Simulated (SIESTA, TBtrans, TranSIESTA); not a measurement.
# Green-function transport: 4 layers of Au in Nb(100), on the host's in-plane sites, part 2 of 3

Aim: how much does the transmission of 4 layers of Au in Nb(100), on the host's in-plane sites hang on the level of theory, and what does each level cost? The current runs along the third cell vector; the first and last atoms are layers of the leads.

SIESTA 5.4.2, TranSIESTA 5.4.2 and TBtrans 5.4.2; PBE, numerical atomic orbitals (DZP), PseudoDojo norm-conserving files converted to PSML; other levels are named step by step (the session's first sound run).

So far. Step 2 (One principal layer of the lead): SIESTA lists orbital radii in bohr. The longest on the lead's atoms, 7.97 bohr, is 4.22 Å, so two such orbitals overlap up to 8.43 Å; the nearest atoms of layers two apart are 8.63 Å apart. The projectors of the pseudopotentials let the Hamiltonian reach a little farther than the overlap. Step 3 (Self-consistent junction, 0 V, case PBE, DZP): The open region is not held to a fixed charge; it ends 0.0068 electron under neutrality, which is small.

### Step 4. T(E) at 0 V, case PBE, DZP

This step: PBE, numerical atomic orbitals (DZP), PseudoDojo norm-conserving files converted to PSML; open system by non-equilibrium Green functions (TBtrans 5.4.2).

With the Hamiltonian fixed, the transmission follows on an energy grid along the real axis; no further self-consistency is needed.

Contents of TBT.fdf:

```
TS.Voltage 0 eV
%block TBT.k
  16 0 0 0.0
  0 16 0 0.0
  0 0 1 0.0
%endblock TBT.k
%block TBT.Contour.line
  from -1.02 eV to 1.02 eV
  delta 0.04 eV
  method mid-rule
%endblock TBT.Contour.line
TBT.T.Bulk true
TBT.DOS.Gf true
TBT.T.Eig 0
TBT.Elecs.Eta 0.0001 eV
%include DEV.fdf
```

Command:

```
> OMP_NUM_THREADS=1 mpirun -n 4 tbtrans TBT.fdf > dzp.tbt0.out
```

Output:

```text
[set-up: chosen lines alone; mixer, timer, moment and ruler lines and repeats of a warning are left out throughout]
                           *  WELCOME TO TBtrans  *
reinit: Reading from file TBT.fdf
reinit: System Label: DEV
tbt: Number of transport k-points = 130
tbt: Electronic temperature (reference)             =  300.0000 K
tbt: No applied bias
tbt:           >> Electrodes <<
tbt: >> Left
tbt:   Chemical shift                               =    0.000000 eV
tbt:   Electronic temperature                       =  300.000000 K
tbt:   Electrode self-energy imaginary Eta          =  0.1000E-03 eV
tbt: >> Right
tbt:   Chemical shift                               =    0.000000 eV
tbt:   Electronic temperature                       =  300.000000 K
tbt:   Electrode self-energy imaginary Eta          =  0.1000E-03 eV
ts:              >> TBtrans contour <<
 Left principal cell is perfect!
 Right principal cell is perfect!
Region (8): [A]-device
  [ 5 -- 12 ]
  [ 1 -- 4 ]
  [ 5 -- 8 ]
  [ 13 -- 16 ]
  [ 9 -- 12 ]
Region (3): [TRI] device region
tbt: [memory] sum of electrode and sparse: 8.422 MB
tbt: Estimated file size of DEV.TBT.nc: 7.773 MB
[...]
Currents (ensure entire Fermi function window):
Left -> Right, V [V] / I [A]:  0.00000     V /  0.00000     A
Left -> Right, V [V] / P [W]:  0.00000     V /  0.00000     W
```

Wall time 76 s (4 MPI ranks of Arm Neoverse V2, shared host); peak memory 0.2 GiB.

Numbers from this step:

```
transmission at the Fermi level : 0.7146
open channels of the lead       : 2.680
conductance                     : 0.7346 G₀
conductance per area            : 5.16e14 S/m²
```

One spin. Table of transmission by energy, zero at the Fermi level:

```csv
energy (eV),transmission
-1.000,0.461
-0.840,0.374
-0.680,0.442
-0.600,0.552
-0.520,0.503
-0.400,0.648
-0.240,0.757
-0.160,0.794
-0.080,0.761
0.000,0.715
0.080,0.766
0.240,0.670
0.360,0.681
0.400,0.584
0.520,0.441
0.680,0.412
0.840,0.475
1.000,0.391
```

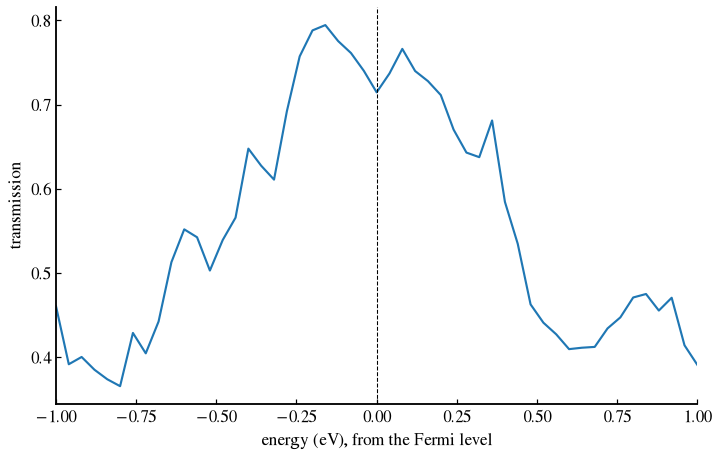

Transmission against energy.

At the mean Fermi level; k in fractions of b1, b2. Transmission by k, the first 40 of 130 rows:

| k1 | k2 | weight | t |
| --- | --- | --- | --- |
| -0.4375 | 0 | 0.007812 | 1.434 |
| -0.375 | 0 | 0.007812 | 1.043 |
| -0.3125 | 0 | 0.007812 | 0.5284 |
| -0.25 | 0 | 0.007812 | 0.7716 |
| -0.1875 | 0 | 0.007812 | 0.4006 |
| -0.125 | 0 | 0.007812 | 0.2903 |
| -0.0625 | 0 | 0.007812 | 0.03578 |
| 0 | 0 | 0.003906 | 7.45e-6 |
| 0.5 | 0 | 0.003906 | 0.898 |
| -0.4375 | 0.0625 | 0.007812 | 1.642 |
| -0.375 | 0.0625 | 0.007812 | 1.396 |
| -0.3125 | 0.0625 | 0.007812 | 1.002 |
| -0.25 | 0.0625 | 0.007812 | 0.1273 |
| -0.1875 | 0.0625 | 0.007812 | 0.05638 |
| -0.125 | 0.0625 | 0.007812 | 0.8188 |
| -0.0625 | 0.0625 | 0.007812 | 0.03125 |
| 0 | 0.0625 | 0.007812 | 0.03578 |
| 0.0625 | 0.0625 | 0.007812 | 0.03125 |
| 0.125 | 0.0625 | 0.007812 | 0.8188 |
| 0.1875 | 0.0625 | 0.007812 | 0.05638 |
| 0.25 | 0.0625 | 0.007812 | 0.1273 |
| 0.3125 | 0.0625 | 0.007812 | 1.002 |
| 0.375 | 0.0625 | 0.007812 | 1.396 |
| 0.4375 | 0.0625 | 0.007812 | 1.642 |
| 0.5 | 0.0625 | 0.007812 | 1.326 |
| -0.4375 | 0.125 | 0.007812 | 1.438 |
| -0.375 | 0.125 | 0.007812 | 1.953 |
| -0.3125 | 0.125 | 0.007812 | 0.5631 |
| -0.25 | 0.125 | 0.007812 | 0.02418 |
| -0.1875 | 0.125 | 0.007812 | 0.004673 |
| -0.125 | 0.125 | 0.007812 | 0.6095 |
| -0.0625 | 0.125 | 0.007812 | 0.8188 |
| 0 | 0.125 | 0.007812 | 0.2903 |
| 0.0625 | 0.125 | 0.007812 | 0.8188 |
| 0.125 | 0.125 | 0.007812 | 0.6095 |
| 0.1875 | 0.125 | 0.007812 | 0.004673 |
| 0.25 | 0.125 | 0.007812 | 0.02418 |
| 0.3125 | 0.125 | 0.007812 | 0.5631 |
| 0.375 | 0.125 | 0.007812 | 1.953 |
| 0.4375 | 0.125 | 0.007812 | 1.438 |

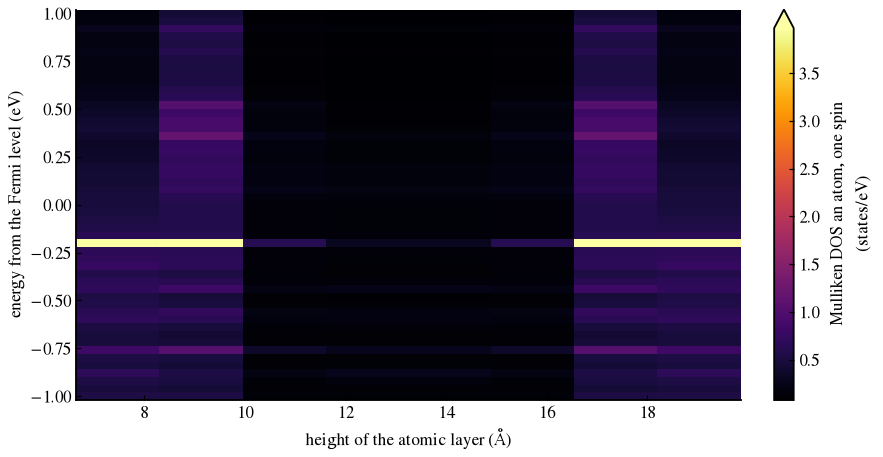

Mulliken DOS an atom, one spin over height of the atomic layer and energy from the Fermi level.

One spin. Table of open channels of the lead by energy, zero at the Fermi level:

```csv
energy (eV),open channels of the lead
-1.000,1.92
-0.920,1.89
-0.800,1.89
-0.720,1.92
-0.600,1.95
-0.520,2.08
-0.400,2.67
-0.320,2.82
-0.200,3.21
-0.120,3.00
0.000,2.68
0.120,2.45
0.200,2.26
0.320,1.89
0.400,1.73
0.480,1.63
0.600,1.44
0.720,1.37
0.800,1.37
0.880,1.35
1.000,1.34
```

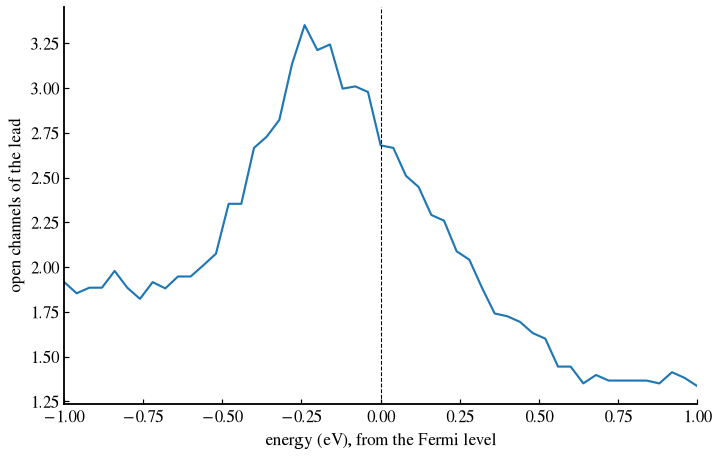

Open channels of the lead against energy.

One spin; device region. Table of density of states, device by energy, zero at the Fermi level; read off at these points:

```
energy (eV)  density of states, device (states/eV)
     -1.000                                   2.68
     -0.840                                   2.39
     -0.760                                   5.01
     -0.680                                   2.28
     -0.520                                   2.58
     -0.400                                   3.18
     -0.240                                   3.18
     -0.200                                   23.4
     -0.080                                   2.81
      0.000                                   2.70
      0.080                                   3.30
      0.240                                   2.74
      0.400                                   3.23
      0.520                                   3.31
      0.680                                   1.76
      0.840                                   1.88
      1.000                                   1.63
```

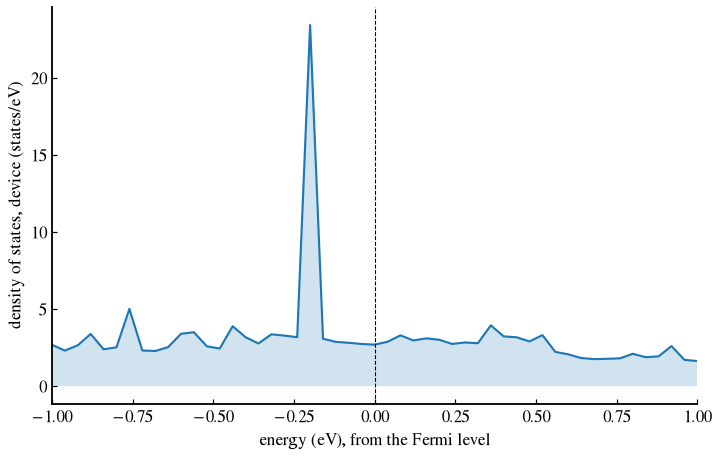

Density of states, device against energy.

The conductance is 0.735 G0. By hand: With G0 = 2e²/h = 77.48 µS, G = 0.735 × 77.48 µS = 56.9 µS, a resistance of 17.6 kΩ a cell. Per area that is a resistance of 0.00194 Ω µm², or 1.42 fΩ m² once the contact resistance of the lead's 2.759 channels (thermal mean) is taken off.

### Step 5. Self-consistent junction, 0 V, case energy shift 0.02 Ry

This step: PBE, numerical atomic orbitals (DZP), PseudoDojo norm-conserving files converted to PSML; open system by non-equilibrium Green functions (TranSIESTA 5.4.2).

Changed here: energy shift 0.02 Ry. The energy shift sets how far the orbitals reach: a smaller one gives longer tails, which matter for tunnelling. The electrode was run again at this level first.

Contents of DEV.fdf:

```
SystemLabel DEV
NumberOfAtoms 16
NumberOfSpecies 2
%block ChemicalSpeciesLabel
  1 41 Nb
  2 79 Au
%endblock ChemicalSpeciesLabel
LatticeConstant 1.0 Ang
%block LatticeVectors
  3.320000 0.000000 0.000000
  0.000000 3.320000 0.000000
  0.000000 0.000000 26.498578
%endblock LatticeVectors
AtomicCoordinatesFormat Ang
%block AtomicCoordinatesAndAtomicSpecies
  0.000000 0.000000 0.830000 1
  1.660000 1.660000 2.490000 1
  0.000000 0.000000 4.150000 1
  1.660000 1.660000 5.810000 1
  0.000000 0.000000 7.470000 1
  1.660000 1.660000 9.130000 1
  0.000000 0.000000 10.782322 2
  1.660000 1.660000 12.426967 2
  0.000000 0.000000 14.071611 2
  1.660000 1.660000 15.716255 2
  0.000000 0.000000 17.368578 1
  1.660000 1.660000 19.028578 1
  0.000000 0.000000 20.688578 1
  1.660000 1.660000 22.348578 1
  0.000000 0.000000 24.008578 1
  1.660000 1.660000 25.668578 1
%endblock AtomicCoordinatesAndAtomicSpecies
XC.Functional GGA
XC.Authors PBE
PAO.BasisSize DZP
PAO.EnergyShift 0.02 Ry
PAO.SplitNorm 0.15
Mesh.Cutoff 300 Ry
ElectronicTemperature 300 K
Spin non-polarized
MaxSCFIterations 200
SCF.MustConverge true
SCF.DM.Tolerance 0.002
SCF.H.Tolerance 0.03 eV
TS.SCF.DM.Tolerance 0.0001
TS.SCF.H.Tolerance 2.205e-04 Ry
SCF.Mixer.Method Pulay
SCF.Mixer.Weight 0.05
SCF.Mixer.History 10
WriteMullikenPop 1
%block kgrid.MonkhorstPack
  8 0 0 0.0
  0 8 0 0.0
  0 0 2 0.0
%endblock kgrid.MonkhorstPack
%block TS.Elecs
  Left
  Right
%endblock TS.Elecs
%block TS.Elec.Left
  HS ELEC.TSHS
  DM-init bulk
  chemical-potential Left
  semi-inf-direction -A3
  electrode-position 1
  bulk true
  Eta 0.0001 eV
  Out-of-core true
  tbt.Out-of-core false
%endblock TS.Elec.Left
%block TS.Elec.Right
  HS ELEC.TSHS
  DM-init bulk
  chemical-potential Right
  semi-inf-direction +A3
  electrode-position end -1
  bulk true
  Eta 0.0001 eV
  Out-of-core true
  tbt.Out-of-core false
%endblock TS.Elec.Right
%block TS.ChemPots
  Left
  Right
%endblock TS.ChemPots
%block TS.ChemPot.Left
  mu V/2
  contour.eq
    begin
      C-Left
      T-Left
    end
%endblock TS.ChemPot.Left
%block TS.Contour.C-Left
  part circle
  from -130.0 eV + V/2 to -10 kT + V/2
  points 40
  method g-legendre
%endblock TS.Contour.C-Left
%block TS.Contour.T-Left
  part tail
  from prev to inf
  points 10
  method g-fermi
%endblock TS.Contour.T-Left
%block TS.ChemPot.Right
  mu -V/2
  contour.eq
    begin
      C-Right
      T-Right
    end
%endblock TS.ChemPot.Right
%block TS.Contour.C-Right
  part circle
  from -130.0 eV - V/2 to -10 kT - V/2
  points 40
  method g-legendre
%endblock TS.Contour.C-Right
%block TS.Contour.T-Right
  part tail
  from prev to inf
  points 10
  method g-fermi
%endblock TS.Contour.T-Right
TS.Elecs.Neglect.Principal true
TS.Contours.Eq.Pole 2.5 eV
%block TS.Contours.nEq
  neq
%endblock TS.Contours.nEq
%block TS.Contour.nEq.neq
  part line
  from -|V|/2 - 5 kT to |V|/2 + 5 kT
  delta 0.02 eV
  method mid-rule
%endblock TS.Contour.nEq.neq
Diag.ParallelOverK true
SaveElectrostaticPotential true
DM.UseSaveDM true
SolutionMethod transiesta
TS.Voltage 0 eV
TS.SCF.dQ.Converge false
TS.Contours.nEq.Eta 0.005 eV
```

Command:

```
> OMP_NUM_THREADS=1 mpirun -n 4 siesta DEV.fdf > short.scf0.out
```

Output:

```text
[...]
initatomlists: Number of atoms, orbitals, and projectors:     16   304   316
siesta: k-grid: Number of k-points = 77
ts: Voltage                                         =    0.0000 Volts
Attempting to read DM, EDM from TSDE file... Failed...
Attempting to read DM from file... Failed...
InitMesh: MESH = 36 x 36 x 288 = 373248
[...]
iscf     Eharris(eV)        E_KS(eV)     FreeEng(eV)     dDmax    Ef(eV) dHmax(eV)
[...]
ts-scf:   29   -42028.608670   -42028.583821   -42028.583821  0.000150 -3.043325  0.017977
[...]
ts-scf:   31   -42028.554469   -42028.560442   -42028.560442  0.000200 -3.043325  0.002372
ts-q:   126.186    50.186     1.811    50.186     1.811 -0.553E-02
ts-scf:   32   -42028.556641   -42028.558517   -42028.558517  0.000082 -3.043325  0.001773
[...]
SCF Convergence by DM+H criterion
max |DM_out - DM_in|         :     0.0000819790
max |H_out - H_in|      (eV) :     0.0017725520
     Q(TS) - Q(dev)          :    -0.0055317640
SCF cycle converged after 32 iterations
Total charge                  [Q]  :    231.99447
Excess charge                [dQ]  : -5.53176E-03
siesta:         Total =  -36444.062009
siesta:         Fermi =      -3.043325
Job completed
```

It took 4 min on 4 MPI ranks; peak memory 0.98 GiB.

The open region is not held to a fixed charge; it ends 0.0055 electron under neutrality, which is small.

### Step 6. T(E) at 0 V, case energy shift 0.02 Ry

This step: PBE, numerical atomic orbitals (DZP), PseudoDojo norm-conserving files converted to PSML; open system by non-equilibrium Green functions (TBtrans 5.4.2).

TBT.fdf is that of step 4.

Command:

```
> OMP_NUM_THREADS=1 mpirun -n 4 tbtrans TBT.fdf > short.tbt0.out
```

Output:

```text
[set-up: chosen lines alone; mixer, timer, moment and ruler lines and repeats of a warning are left out throughout]
                           *  WELCOME TO TBtrans  *
reinit: Reading from file TBT.fdf
reinit: System Label: DEV
tbt: Number of transport k-points = 130
tbt: Electronic temperature (reference)             =  300.0000 K
tbt: No applied bias
tbt:           >> Electrodes <<
tbt: >> Left
tbt:   Chemical shift                               =    0.000000 eV
tbt:   Electronic temperature                       =  300.000000 K
[...]
tbt:   Chemical shift                               =    0.000000 eV
tbt:   Electronic temperature                       =  300.000000 K
tbt:   Electrode self-energy imaginary Eta          =  0.1000E-03 eV
ts:              >> TBtrans contour <<
 Left principal cell is perfect!
 Right principal cell is perfect!
Region (8): [A]-device
  [ 5 -- 12 ]
  [ 1 -- 4 ]
  [ 5 -- 8 ]
  [ 13 -- 16 ]
  [ 9 -- 12 ]
Region (3): [TRI] device region
tbt: [memory] sum of electrode and sparse: 6.822 MB
tbt: Estimated file size of DEV.TBT.nc: 7.773 MB
[...]
Currents (ensure entire Fermi function window):
Left -> Right, V [V] / I [A]:  0.00000     V /  0.00000     A
Left -> Right, V [V] / P [W]:  0.00000     V /  0.00000     W
```

Elapsed: 76 s, on 4 MPI ranks; peak memory 0.19 GiB.

One spin. The transmission by energy, zero at the Fermi level:

```csv
energy (eV),transmission
-1.000,0.463
-0.920,0.390
-0.800,0.352
-0.720,0.411
-0.600,0.543
-0.520,0.494
-0.400,0.639
-0.320,0.607
-0.200,0.773
-0.160,0.778
-0.120,0.756
0.000,0.700
0.080,0.745
0.120,0.728
0.200,0.700
0.320,0.624
0.360,0.664
0.400,0.567
0.480,0.476
0.600,0.411
0.720,0.429
0.800,0.464
0.880,0.438
1.000,0.385
```

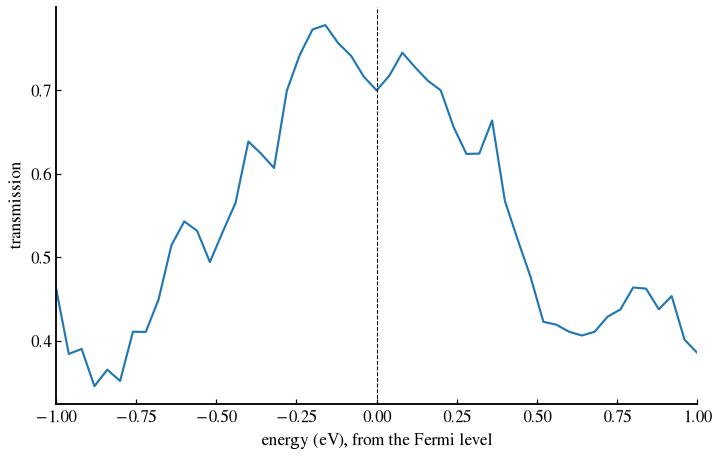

Transmission, plotted against energy.

The conductance is 0.716 G0, 2.5 % under that of the case PBE, DZP. Per area that is a resistance of 0.00199 Ω µm², or 1.48 fΩ m² once the contact resistance of the lead's 2.780 channels (thermal mean) is taken off.

### Step 7. The junction at zero bias, case basis SZ

This step: PBE, numerical atomic orbitals (SZ), PseudoDojo norm-conserving files converted to PSML; open system by non-equilibrium Green functions (TranSIESTA 5.4.2).

Changed here: basis SZ. A smaller basis is cheaper as a rule and a larger one more complete; the conductance shows what that is worth. The electrode was run again at this level first.

DEV.fdf: that of step 5 with these lines changed.

```diff
@@ -34,4 +34,4 @@
 XC.Authors PBE
-PAO.BasisSize DZP
-PAO.EnergyShift 0.02 Ry
+PAO.BasisSize SZ
+PAO.EnergyShift 0.01 Ry
 PAO.SplitNorm 0.15
```

Command:

```
> OMP_NUM_THREADS=1 mpirun -n 4 siesta DEV.fdf > sz.scf0.out
```

Output:

```text
[...]
initatomlists: Number of atoms, orbitals, and projectors:     16   160   316
siesta: k-grid: Number of k-points = 77
ts: Voltage                                         =    0.0000 Volts
Attempting to read DM, EDM from TSDE file... Failed...
Attempting to read DM from file... Failed...
InitMesh: MESH = 36 x 36 x 288 = 373248
[...]
iscf     Eharris(eV)        E_KS(eV)     FreeEng(eV)     dDmax    Ef(eV) dHmax(eV)
[...]
ts-scf:   11   -42111.276004   -42111.267091   -42111.267091  0.002288 -3.740246  0.115718
[...]
ts-scf:   13   -42111.287576   -42111.289552   -42111.289552  0.000110 -3.740246  0.012893
ts-q:   127.215    51.156     0.812    51.156     0.812 -0.371E-02
ts-scf:   14   -42111.283432   -42111.287054   -42111.287054  0.000066 -3.740246  0.000135
[...]
SCF Convergence by DM+H criterion
max |DM_out - DM_in|         :     0.0000660323
max |H_out - H_in|      (eV) :     0.0001351074
     Q(TS) - Q(dev)          :    -0.0037083930
SCF cycle converged after 14 iterations
Total charge                  [Q]  :    231.99629
Excess charge                [dQ]  : -3.70839E-03
siesta:         Total =  -36426.284480
siesta:         Fermi =      -3.740246
Job completed
```

Elapsed: 36 s, on 4 MPI ranks; peak memory 0.79 GiB.

The open region is not held to a fixed charge; it ends 0.0037 electron under neutrality, which is small. The largest force on an atom between the electrode layers and over 3 Å from them is 1.2 eV/Å, so this geometry lies well off its minimum at this level.

### Step 8. Transmission at zero bias, case basis SZ

This step: PBE, numerical atomic orbitals (SZ), PseudoDojo norm-conserving files converted to PSML; open system by non-equilibrium Green functions (TBtrans 5.4.2).

TBT.fdf is that of step 6.

Command:

```
> OMP_NUM_THREADS=1 mpirun -n 4 tbtrans TBT.fdf > sz.tbt0.out
```

Output:

```text
[set-up: chosen lines alone; mixer, timer, moment and ruler lines and repeats of a warning are left out throughout]
                           *  WELCOME TO TBtrans  *
reinit: Reading from file TBT.fdf
reinit: System Label: DEV
tbt: Number of transport k-points = 130
tbt: Electronic temperature (reference)             =  300.0000 K
tbt: No applied bias
tbt:           >> Electrodes <<
tbt: >> Left
tbt:   Chemical shift                               =    0.000000 eV
tbt:   Electronic temperature                       =  300.000000 K
[...]
tbt:   Chemical shift                               =    0.000000 eV
tbt:   Electronic temperature                       =  300.000000 K
tbt:   Electrode self-energy imaginary Eta          =  0.1000E-03 eV
ts:              >> TBtrans contour <<
 Left principal cell is perfect!
 Right principal cell is perfect!
Region (8): [A]-device
  [ 5 -- 12 ]
  [ 1 -- 4 ]
  [ 5 -- 8 ]
  [ 13 -- 16 ]
  [ 9 -- 12 ]
Region (3): [TRI] device region
tbt: [memory] sum of electrode and sparse: 1.939 MB
tbt: Estimated file size of DEV.TBT.nc: 4.130 MB
[...]
Currents (ensure entire Fermi function window):
Left -> Right, V [V] / I [A]:  0.00000     V /  0.00000     A
Left -> Right, V [V] / P [W]:  0.00000     V /  0.00000     W
```

The job ended after 15 s (4 MPI ranks; peak memory 0.19 GiB).

One spin. Transmission against energy, zero at the Fermi level:

| energy (eV) | transmission |
| --- | --- |
| -1.000 | 0.488 |
| -0.880 | 0.419 |
| -0.760 | 0.384 |
| -0.640 | 0.455 |
| -0.520 | 0.548 |
| -0.400 | 0.733 |
| -0.280 | 0.786 |
| -0.160 | 0.874 |
| -0.120 | 0.876 |
| -0.040 | 0.782 |
| 0.000 | 0.739 |
| 0.040 | 0.677 |
| 0.160 | 0.621 |
| 0.280 | 0.559 |
| 0.400 | 0.546 |
| 0.520 | 0.570 |
| 0.640 | 0.514 |
| 0.760 | 0.481 |
| 0.880 | 0.471 |
| 1.000 | 0.437 |

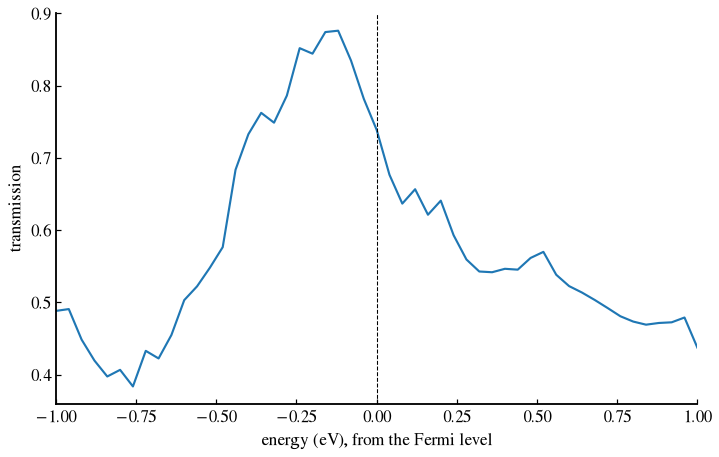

Transmission, plotted against energy.

The conductance is 0.735 G0, within 0.5 % of that of the case PBE, DZP. Per area that is a resistance of 0.00194 Ω µm², or 1.44 fΩ m² once the contact resistance of the lead's 2.863 channels (thermal mean) is taken off.

### Step 9. The junction at zero bias, case basis DZ

This step: PBE, numerical atomic orbitals (DZ), PseudoDojo norm-conserving files converted to PSML; open system by non-equilibrium Green functions (TranSIESTA 5.4.2).

Changed here: basis DZ. A smaller basis is cheaper as a rule and a larger one more complete; the conductance shows what that is worth. The electrode was run again at this level first.

DEV.fdf: that of step 7 with these lines changed.

```diff
@@ -34,3 +34,3 @@
 XC.Authors PBE
-PAO.BasisSize SZ
+PAO.BasisSize DZ
 PAO.EnergyShift 0.01 Ry
```

Command:

```
> OMP_NUM_THREADS=1 mpirun -n 4 siesta DEV.fdf > dz.scf0.out
```

Output:

```text
[...]
initatomlists: Number of atoms, orbitals, and projectors:     16   256   316
siesta: k-grid: Number of k-points = 77
ts: Voltage                                         =    0.0000 Volts
Attempting to read DM, EDM from TSDE file... Failed...
Attempting to read DM from file... Failed...
InitMesh: MESH = 36 x 36 x 288 = 373248
[...]
iscf     Eharris(eV)        E_KS(eV)     FreeEng(eV)     dDmax    Ef(eV) dHmax(eV)
[...]
ts-scf:   14   -42033.496565   -42033.481025   -42033.481025  0.000234 -4.329453  0.001637
[...]
ts-scf:   16   -42033.462213   -42033.469892   -42033.469892  0.000196 -4.329453  0.002140
ts-q:   127.300    51.141     0.776    51.141     0.776 -0.667E-02
ts-scf:   17   -42033.464915   -42033.467450   -42033.467450  0.000095 -4.329453  0.000868
[...]
SCF Convergence by DM+H criterion
max |DM_out - DM_in|         :     0.0000954376
max |H_out - H_in|      (eV) :     0.0008679892
     Q(TS) - Q(dev)          :    -0.0066661394
SCF cycle converged after 17 iterations
Total charge                  [Q]  :    231.99333
Excess charge                [dQ]  : -6.66614E-03
siesta:         Total =  -36449.543408
siesta:         Fermi =      -4.329453
Job completed
```

Wall time 1.9 min (4 MPI ranks); peak memory 0.9 GiB.

The open region is not held to a fixed charge; it ends 0.0067 electron under neutrality, which is small.

(Part 2 of 3 ends here.)

[Logs are printed without paths, hosts, clocks, repeated set-up lines and the standing remarks that a program may print on its own settings, such as how far it seeks lower states.]

[Hosts, paths, dates, database ids (printed as entryN), source tags and the programs' standing remarks are cut or masked in the printed files.]

[The hand estimate by Mott's formula is printed only where it lies within 25 % of the full integral.]
